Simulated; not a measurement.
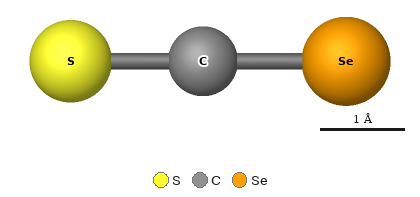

Fig. 1: The structure (ball-and-stick view, seen at a tilt). Bond lengths as drawn: C–S 1.58 Å and C–Se 1.71 Å.

CSSe: frequency calculation

CSSe, SMILES S=C=[Se], computed with MP2/aug-cc-pVDZ, RHF.

The geometry was optimised with MP2/aug-cc-pVDZ.

**Input**
```yaml
basis:
  gaussian: {orbitals: aug-cc-pVDZ}
crystal:
  periodic: [false, false, false]
  atoms:
    - symbol: S
      position_ang: [1.161283, -1.010429, 0.514926]
    - symbol: C
      position_ang: [0.030727, -0.026735, 0.013622]
    - symbol: Se
      position_ang: [-1.192010, 1.037165, -0.528558]
correlation: {method: mp2}
phonons: {temperatures: {t_min: 298.15, t_max: 298.15, t_step: 1}}
```

Run on 1 thread of Arm Neoverse V2, 24 GiB of memory available, shared host.

Launched with:
```bash
dft run input.yaml --threads 1 --pin off --max-ram 3480MiB --events-out events.jsonl --progress --plain --runs-dir runs
```

**What the program printed**
```
Functional definition: HF
  name "HF"
  exchange = exact_x
  correlation = 0
these checks for a lower state are left out or cut short: cluster_reference
1010 factors; integrals over basis functions are off by at most 1.4e-4 eV
mean field evaluation 1: about -77149.1334 eV, gradient 1.1e1 eV
mean field evaluation 2: about -77149.1337 eV, gradient 1.1e1 eV
mean field evaluation 4: about -77149.6575 eV, gradient 3.1e0 eV
mean field evaluation 8: about -77149.6900 eV, gradient 5.5e-4 eV
mean field -77149.68997749 eV, -2835.1988127348 hartree, gradient 4.8e-7 eV, S^2 0.000000; 0 other end points of the search recorded, 0 dependent functions left out
15 core orbitals not correlated: weight in the atoms' cores, before any rotation towards them, 1.000 or more for the frozen orbitals, at most 0.000 for the correlated occupied ones
reference -77149.68997749 eV, -2835.1988127348 hartree; 13, 13 occupied and 58, 58 virtual orbitals, 1010 factors
second order -11.42917710 eV of doubles, -0.00000000 eV of singles
the calculation of the forces begins
these checks for a lower state are left out or cut short: starts, cluster_reference, orbital_swaps, neighbouring_geometries, increment
1010 factors; integrals over basis functions are off by at most 1.4e-4 eV
mean field evaluation 16: about -77149.6900 eV, gradient 3.6e-3 eV
mean field -77149.68996911 eV, -2835.1988124267 hartree, gradient 2.9e-6 eV, S^2 0.000000; 0 other end points of the search recorded, 0 dependent functions left out
[... from here on the field's lines of each further geometry are left out, up to the last ...]
15 core orbitals not correlated: weight in the atoms' cores, before any rotation towards them, 1.000 or more for the frozen orbitals, at most 0.000 for the correlated occupied ones
reference -77149.69171553 eV, -2835.1988766064 hartree; 13, 13 occupied and 58, 58 virtual orbitals, 1010 factors
second order -11.42730590 eV of doubles, -0.00000000 eV of singles
the calculation of the forces begins
these checks for a lower state are left out or cut short: starts, cluster_reference, orbital_swaps, neighbouring_geometries, increment
1010 factors; integrals over basis functions are off by at most 1.4e-4 eV
mean field -77149.68801017 eV, -2835.1987404371 hartree, gradient 2.1e-6 eV, S^2 0.000000; 0 other end points of the search recorded, 0 dependent functions left out
15 core orbitals not correlated: weight in the atoms' cores, before any rotation towards them, 1.000 or more for the frozen orbitals, at most 0.000 for the correlated occupied ones
reference -77149.68801017 eV, -2835.1987404371 hartree; 13, 13 occupied and 58, 58 virtual orbitals, 1010 factors
second order -11.43101781 eV of doubles, -0.00000000 eV of singles
the calculation of the forces begins
Total energy: -77161.11915459 eV, -2835.6188272463 hartree
Atom 0 at     1.161283    -1.010429     0.514926 Å, force    -0.000213     0.000185    -0.000094 eV/Å
Atom 1 at     0.030727    -0.026735     0.013622 Å, force     0.001003    -0.000873     0.000445 eV/Å
Atom 2 at    -1.192010     1.037165    -0.528558 Å, force    -0.000790     0.000687    -0.000350 eV/Å
Dipole moment:    -0.028859     0.025110    -0.012797 e Å
Vibrations: 339.58 339.58 521.84 1503.67 cm⁻¹, zero-point energy 0.167668 eV
Checks for a lower state left out: cluster_reference
```

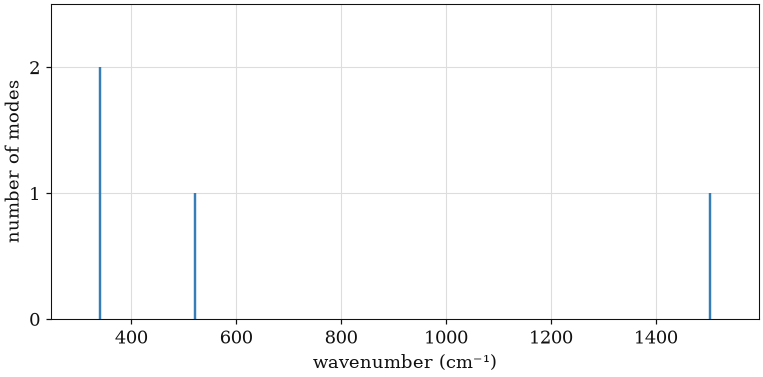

Fig. 2: Harmonic vibrational wavenumbers from the force constants; neighbouring modes closer than 5 cm⁻¹ are counted in one stick. 4 modes from 340 to 1504 cm⁻¹, none imaginary.

**Key numbers**

| quantity | value |
| --- | --- |
| outcome | converged |
| total energy | −2835.618827 hartree |
| SCF energy | −2835.198813 hartree |
| MP2 energy | −2835.618827 hartree |
| correlation energy | −0.420015 hartree |
| basis functions | 86 |
| largest force | 0.001 eV/Å |
| SCF solution under orbital rotations | stable |
| zero-point energy | 0.006162 hartree |
| wavenumbers, lowest and highest | 340 and 1504 cm⁻¹ |
| wall time | 71 s |
| peak memory | 0.19 GiB |
